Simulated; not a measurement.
**TlS: single-point calculation**

- system: TlS (R-3m, 4 atoms in the cell)
- method: DFT, LDA, all-electron LAPW, scalar-relativistic, no spin polarisation

It belongs to a series of runs on one base structure; here: reactant 2, LAPW.

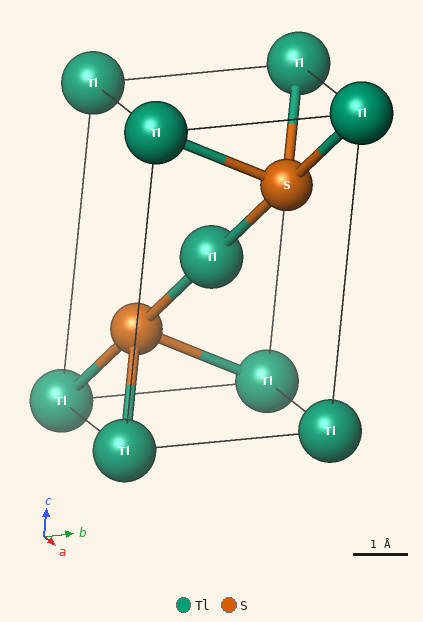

The input geometry (ball-and-stick view of the reduced cell, seen slightly off an axis). Near neighbours in the crystal (not all of them lie inside the picture): Tl has 6 S at 2.83 Å; S has 6 Tl at 2.83 Å.

Input
```yaml
crystal:
  lattice:
    - [2.0031583199, 1.1565239952, 6.526831121]
    - [-2.0031583199, 1.1565239952, 6.526831121]
    - [0.0, -2.3130479905, 6.526831121]
  atoms:
    - { symbol: Tl, position: [0.0, 0.0, 0.0] }
    - { symbol: Tl, position: [0.5, 0.5, 0.5] }
    - { symbol: S, position: [0.7499100053, 0.7499100053, 0.7499100053] }
    - { symbol: S, position: [0.2500899947, 0.2500899947, 0.2500899947] }
kpoints:
  mp_grid: { grid: [10, 10, 10] }
scf:
  occupations: { method: fermi_dirac, width: 0.05 }
hamiltonian:
  xc: lda
  pseudopotentials: { kind: all_electron, lapw: { basis_error: 0.0005 } }
output:
  forces: true
  stress: true
  eigenvalues: true
```

Command:
```bash
dft run input.yaml --threads 2 --pin off --max-ram 5120MiB --backend cpu --events-out ev --progress --plain --runs-dir out
```

What the program printed
```
LAPW: plane waves up to 7.470 Å⁻¹, error target 5.0e-4 eV per atom; small_component_spin mean_spin; S in spheres of 1.238 Å, 14 of its electrons in bands, Dirac shells []; Tl in spheres of 1.592 Å, 35 of its electrons in bands, Dirac shells [] (how accurate: hamiltonian.pseudopotentials.lapw.basis_error, Limitations)
Engine: dft, x86_64-unknown-linux-gnu
Pseudopotentials: kind: all_electron
Pseudopotential: Tl, LAPW, valence charge 35, lapw/all_electron/scalar/gaussian/Tl, Koelling and Harmon's equation, gaussian nucleus
Pseudopotential: S, LAPW, valence charge 14, lapw/all_electron/scalar/gaussian/S, Koelling and Harmon's equation, gaussian nucleus
Functional definition: SPW92
  exchange = slater_x
  correlation = pw_c
Crystal: 4 atoms, lattice volume = 90.724 Å³
Basis set: ecut = 212.60626692420195 eV, 663 PW (Γ), FFT grids on a1−a3, a2−a3, a3, exchange–correlation at level 2
Bands: 59, of which v1, the nominal top of the filled ones, is band 49 counted from 1 (48 counted from 0)
Symmetry: 12 space group operations
Space group: R-3m (ITA 166), of the structure as read, at distance tolerance 4.5e-5 Å
k-points: 116 of 1000
Non-local potential: Tl, projectors of the file, none
Non-local potential: S, projectors of the file, none
Initial density: superposition of atomic densities (chi_scale 0.1, normalization cell, long waves kept (reshape's long-wave potential 0.00 eV rms))
Initial wavefunctions: plane waves of lowest kinetic energy (no species holds an atomic orbital)
Functional: x = slater, c = lda
iter 1 solved again at ethr=1.29e-3 eV; its pass at ethr=1.00e-1 eV (dr2=1.26e0 eV) is discarded
SCF iter   1: F=—  HF=-1122619.706878 eV  |F-HF|=—  |Δ(HF+E_count)|=         —  Δρ=2.60e-2  dr2=1.26e0  ethr=1.29e-3  ⟨swp⟩=2.0  Hψ=42737  notcnv=0
preconditioner: auto → LDOS  [metal: Δε(μ)=0.007 eV  Ē_g=13.855 eV  σ=0.050 eV  W_gap=0.04  n_scr=28 (ndim 8)  ℏωp=24.0 eV  f_vac=0.053  D(μ)=1.88/eV (n_scr^D=16)  β→1.0]
iter 2 solved again at ethr=5.78e-5 eV; its pass at ethr=1.29e-3 eV (dr2=5.67e-2 eV) is discarded
SCF iter   2: F=—  HF=-1122619.184513 eV  |F-HF|=—  |Δ(HF+E_count)|=   5.22e-1  Δρ=5.82e-3  dr2=5.66e-2  ethr=5.78e-5  ⟨swp⟩=2.0  Hψ=35674  notcnv=0  defer=1
SCF iter   3: F=—  HF=-1122619.184675 eV  |F-HF|=—  |Δ(HF+E_count)|=   1.62e-4  Δρ=5.65e-4  dr2=3.85e-4  ethr=5.78e-5  ⟨swp⟩=2.0  Hψ=21164  notcnv=0  defer=1
SCF iter   4: F=—  HF=-1122619.157822 eV  |F-HF|=—  |Δ(HF+E_count)|=   2.69e-2  Δρ=5.02e-4  dr2=2.66e-4  ethr=3.93e-7  ⟨swp⟩=3.0  Hψ=22494  notcnv=0
SCF iter   5: F=—  HF=-1122619.157346 eV  |F-HF|=—  |Δ(HF+E_count)|=   4.76e-4  Δρ=8.89e-5  dr2=9.27e-6  ethr=2.71e-7  ⟨swp⟩=2.0  Hψ=20328  notcnv=0
SCF iter   6: F=—  HF=-1122619.157333 eV  |F-HF|=—  |Δ(HF+E_count)|=   1.26e-5  Δρ=1.98e-5  dr2=2.98e-7  ethr=9.46e-9  ⟨swp⟩=2.0  Hψ=20328  notcnv=0
SCF iter   7: F=-1122619.157333 eV  HF=-1122619.157333 eV  |F-HF|=6.98e-10  |Δ(HF+E_count)|=   1.83e-7  Δρ=3.23e-6  dr2=4.71e-9  ethr=3.04e-10  ⟨swp⟩=2.0  Hψ=20328  notcnv=0
SCF 1 converged in 7 iterations: F = -1122619.157333 eV  dr2 = 4.71e-9
```

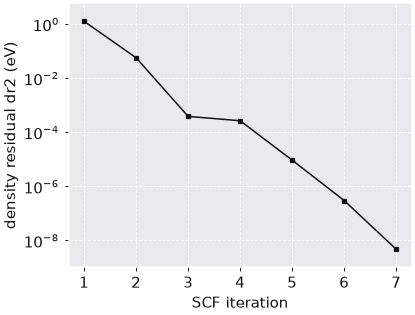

Convergence of the self-consistent field: density residual dr2 against the SCF iteration. The residual falls at every step.

```
SCF converged after 7 iterations
Free energy (F): -1122619.157333 eV
Harris-Foulkes:  -1122619.157333 eV  (|F-HF|=6.98e-10)
Internal energy: -1122619.142976 eV  (E = F + TS)
E sigma→0 (E₀):  -1122619.150155 eV
Entropy (-TS):   -0.014357 eV (-3.589 meV/atom)
Fermi energy:    12.694113 eV
--- Per-component energies (eV) ---
  E_band       = -6137.490935
  E_kinetic    = 1285782.099708
  E_xc         = -21444.169415
  E_electrostatic = -2386957.073269  (all electrons and nuclei)
  E_smearing   = -0.014357  (= −TS)
  E_closure    = 0.000000  (closes the sum)
  E_atoms      = -1122603.005506  (free atoms, spherical and without spin; not in F)
  Σ components = -1122619.157333   (vs F -1122619.157333, Δ=0.00e0)
  Basis errors (estimates in eV, not in F): energy 1.7e-4 per atom: plane waves 1.5e-4 (8.6e-5 summed), levels above the bands 1.3e-77, relativity 3.1e-9, radial functions 1.4e-5, core shells 6.2e-8; eigenvalues (radial functions only) 2.8e-6; not estimated: angular momenta, meshes, grids; target (lapw.basis_error) 5.0e-4; muffin-tin radii S 1.238 Å, Tl 1.592 Å
--- Forces (eV/Å), atoms counted from 1 ---
  atom   1  Tl     0.00000000    -0.00000000    -0.00000000
  atom   2  Tl    -0.00000000     0.00000000     0.00000000
  atom   3  S      0.00000000    -0.00000000     0.00125713
  atom   4  S      0.00000000     0.00000000    -0.00125713
  max |Σ_I F_I| component: 5.65e-22 eV/Å
--- Stress (GPa, compression-positive) ---
        0.019894       0.000000       0.000000
        0.000000       0.019894      -0.000000
        0.000000      -0.000000       0.043411
  P = ⅓ Tr σ = 0.0277 GPa (0.277 kbar)
--- Band table (eV; the first three rows and the last of 116) ---
  k-point 0: bands = ["-192.0092", "-192.0092", "-137.7136", "-137.7136", "-137.7136", "-137.7136", "-137.7127", "-137.7127", "-113.6697", "-113.6650", "-97.0502", "-97.0457", "-97.0457", "-97.0455", "-97.0455", "-97.0421", "-97.0421", "-97.0421", "-97.0410", "-97.0410", "-97.0410", "-97.0375", "-97.0375", "-97.0375", "-58.7757", "-58.7749", "-58.7749", "-58.7708", "-58.7701", "-58.7701", "-1.2281", "0.0404", "1.4320", "1.4320", "1.5169", "1.6073", "1.6073", "1.6093", "1.6093", "1.6098", "1.7696", "1.7696", "5.2013", "9.2226", "10.5945", "10.5945", "10.6124", "11.3145", "11.3145", "14.0829", "14.8588", "16.1986", "16.1986", "20.4156", "20.4156", "20.4471", "20.6807", "20.6807", "20.6861"]
  k-point 1: bands = ["-192.0092", "-192.0092", "-137.7136", "-137.7136", "-137.7136", "-137.7136", "-137.7127", "-137.7127", "-113.6697", "-113.6650", "-97.0502", "-97.0457", "-97.0457", "-97.0455", "-97.0455", "-97.0421", "-97.0421", "-97.0421", "-97.0410", "-97.0410", "-97.0410", "-97.0375", "-97.0375", "-97.0375", "-58.7757", "-58.7749", "-58.7749", "-58.7708", "-58.7701", "-58.7701", "-1.1452", "-0.0514", "1.4478", "1.5277", "1.5615", "1.5851", "1.6034", "1.6035", "1.6209", "1.6252", "1.7678", "1.8046", "5.3068", "8.5374", "10.5519", "10.6080", "10.6435", "11.1646", "11.3975", "13.9528", "14.6527", "16.4665", "17.2354", "19.0614", "19.4885", "19.6995", "20.2737", "21.3877", "21.4368"]
  k-point 2: bands = ["-192.0092", "-192.0092", "-137.7136", "-137.7136", "-137.7136", "-137.7136", "-137.7127", "-137.7127", "-113.6697", "-113.6650", "-97.0502", "-97.0457", "-97.0457", "-97.0455", "-97.0455", "-97.0421", "-97.0421", "-97.0421", "-97.0410", "-97.0410", "-97.0410", "-97.0375", "-97.0375", "-97.0375", "-58.7757", "-58.7750", "-58.7749", "-58.7708", "-58.7703", "-58.7701", "-0.9230", "-0.2163", "1.4871", "1.5442", "1.5687", "1.5902", "1.5932", "1.6524", "1.6598", "1.6675", "1.7656", "2.0387", "5.6192", "7.6032", "9.3891", "10.4359", "10.5816", "10.8246", "12.5435", "12.9630", "15.6898", "17.1129", "17.1154", "18.2070", "18.4904", "19.0477", "20.0575", "22.0872", "22.2644"]
  k-point 115: bands = ["-192.0092", "-192.0092", "-137.7136", "-137.7136", "-137.7136", "-137.7136", "-137.7127", "-137.7127", "-113.6697", "-113.6650", "-97.0502", "-97.0457", "-97.0457", "-97.0455", "-97.0455", "-97.0421", "-97.0421", "-97.0421", "-97.0410", "-97.0410", "-97.0410", "-97.0375", "-97.0375", "-97.0375", "-58.7757", "-58.7749", "-58.7749", "-58.7708", "-58.7701", "-58.7701", "-0.7009", "-0.6946", "1.5158", "1.5158", "1.5221", "1.5221", "1.5850", "1.5902", "1.6852", "1.6852", "1.6903", "1.6903", "6.7612", "6.7648", "10.9132", "10.9132", "10.9161", "10.9161", "12.8485", "12.8513", "16.6603", "16.6752", "17.7368", "17.7368", "17.7426", "17.7426", "20.9101", "20.9126", "21.7072"]
```

Summary

```tsv
quantity	value
outcome	converged
space group (tolerance 0.01 Å)	R-3m (166)
electrons in bands (core shells apart)	98
free energy	−1122619.1573 eV
Fermi energy	12.694 eV
pressure	0.03 GPa
largest force (length of the vector)	0.001 eV/Å
hardware	2 threads of Intel Xeon (Granite Rapids), 64 GiB of memory available, shared host
wall time	29 s (CPU time 57 s)
peak memory	1 GiB
```

Remarks

Spin–orbit coupling is left out, which matters for Tl.
